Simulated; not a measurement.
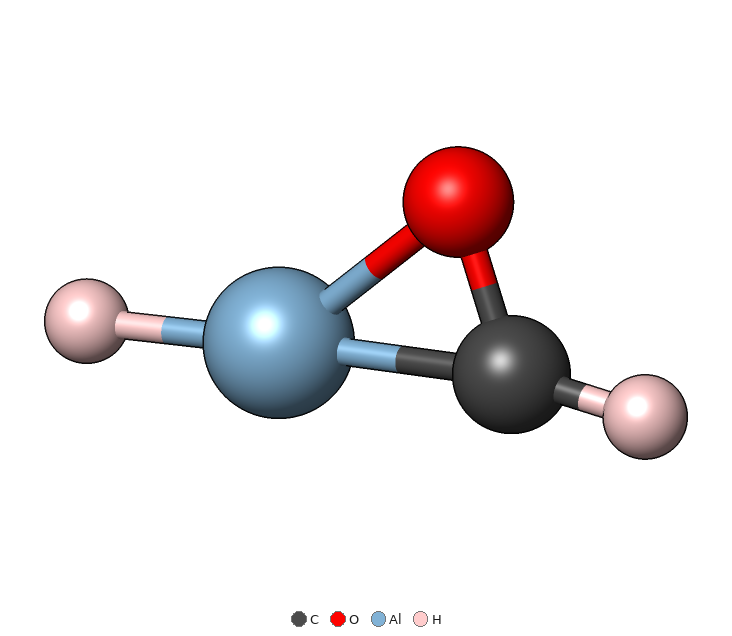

Charge +1, singlet. The computed structure is the end point of a PBE0-D4/def2-TZVP optimisation. No frequency run is at hand to confirm it as a minimum. Level of theory: RKS PBE0-D4/def2-TZVPP.

Give the HOMO energy (Kohn–Sham orbital) at this level.

−14.09 eV.

What is the HOMO–LUMO gap?

5.59 eV.

Time and hardware: the PBE0-D4/def2-TZVPP run behind this (5 atoms in its input) needed 1.3 s of wall time on 2 threads of Arm Neoverse V1. The host was shared, so the time is rough. The program was a development build.
